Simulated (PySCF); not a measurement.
**C$_{3}$H$_{8}$N$_{2}$Si (SMILES [H]/N=C/[SiH2]/C=N/C): density, localisation and related maps**

```xyz
14

C    -2.5463    0.1805    0.6614
N    -1.1573   -0.0268    0.2185
C    -0.4413    0.9811   -0.0742
Si    1.3470    0.7058   -0.5949
C     1.7935   -1.1794   -0.4536
N     2.8060   -1.4290    0.2360
H    -2.6225   -0.6129    1.4902
H    -2.8660    1.2186    0.9568
H    -3.1790   -0.0964   -0.2303
H    -0.7517    2.0312    0.0504
H     2.4103    1.0490    0.5231
H     1.4793    1.1869   -1.9660
H     1.1173   -1.9440   -1.0350
H     3.1129   -2.4323    0.2904
```

Geometry: GFN2-xTB, normal-mode sample at 300 K.

Method: CAM-B3LYP/def2-SVPD, SCF density, gas phase in PySCF.

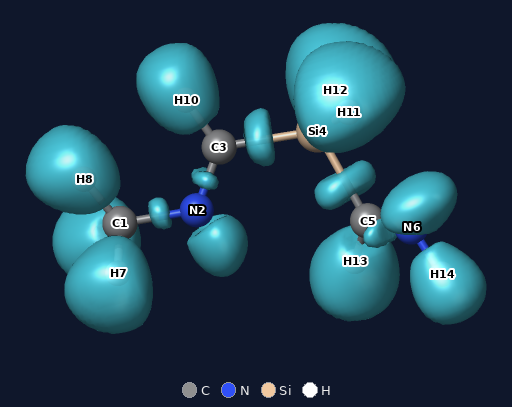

Figure 1. Isosurface of the electron localisation function at 0.85 (cyan), seen across its widest extent. Core shells and regions of very low density are left out.

### What do the ELF domains correspond to?

At this value the surface marks out three regions between bonded C–N atoms (shared pairs), two regions between bonded C–Si atoms (shared pairs), eight regions around hydrogen nuclei and two lobes on N, pointing away from the bonds (lone pairs).


C–N (1.25 Å): the ELF peaks at about 0.90 between the atoms; a multiple bond. C–Si (1.88 Å): the ELF peaks at about 1 between the atoms, as expected for localised, covalent bonding.

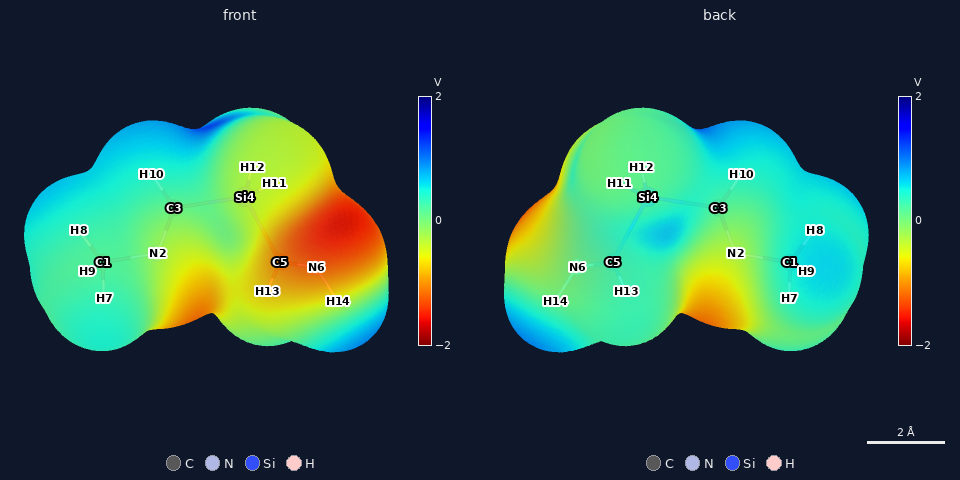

Figure 2. The electrostatic potential painted on the density surface at 0.001 e/bohr³, seen from the front and from behind; red is negative and blue positive.

### Where is the surface potential most negative and most positive?

The most negative region (about −1.6 V, or −37 kcal/mol for a unit charge) lies over N6, the most positive (about +1.1 V, or +25 kcal/mol for a unit charge) over Si4. N6 is a likely acceptor of a hydrogen bond.

### How polar is the molecule by this calculation?

Its dipole moment is 2.28 D.

The TDDFT CAM-B3LYP/def2-SVPD run behind this (14 atoms in its input) took 42 s on one thread of Arm Neoverse V1, with a peak memory of 0.86 GiB. The host was shared with other jobs, which can slow a run.
